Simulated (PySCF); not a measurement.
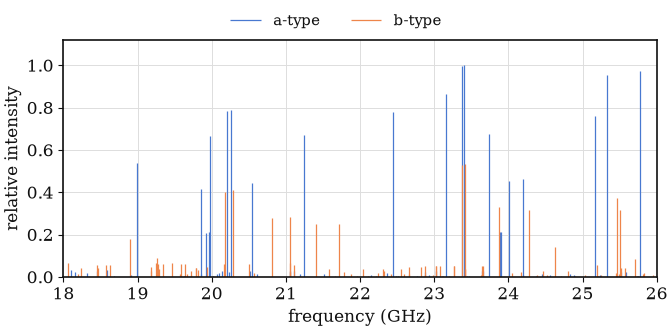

C₂H₈N₂OSi, SMILES CC(=O)[SiH](N)N. Simulated rotational absorption lines between 18 and 26 GHz at 5 K: rigid rotor with the equilibrium constants and dipole of one optimised conformer (PBE0-D3(BJ)/def2-SVP, PySCF), commonest isotopes; no centrifugal distortion, hyperfine structure, internal rotation or nuclear-spin weights; lines within 1 MHz of each other are summed. Lines of different type are drawn apart.

What are the rotational constants, and what kind of rotor is it?

Answer. Rotational constants A, B, C = 3.791, 2.311, 1.579 GHz; Ray's κ = −0.34, an asymmetric top on the prolate side.

Assign the strongest lines, as J(Ka,Kc).

Answer.
```csv
GHz,upper,lower,type,relative intensity
23.40,"7(0,7)","6(0,6)",a,1.00
23.38,"7(1,7)","6(1,6)",a,1.00
25.78,"7(2,6)","6(2,5)",a,0.97
25.33,"6(2,4)","5(2,3)",a,0.95
23.15,"6(1,5)","5(1,4)",a,0.86
20.26,"6(0,6)","5(0,5)",a,0.79
```

Known limits of this run: coarse grid, loose stop and no frequency check, small forces are noise and the end may be a saddle.

The PBE0-D3(BJ)/def2-SVP geometry optimisation behind this (14 atoms in its input) took 2.2 min on one thread of Arm Neoverse N1, with a peak memory of 0.5 GiB. The host was shared with other jobs, which can slow a run.
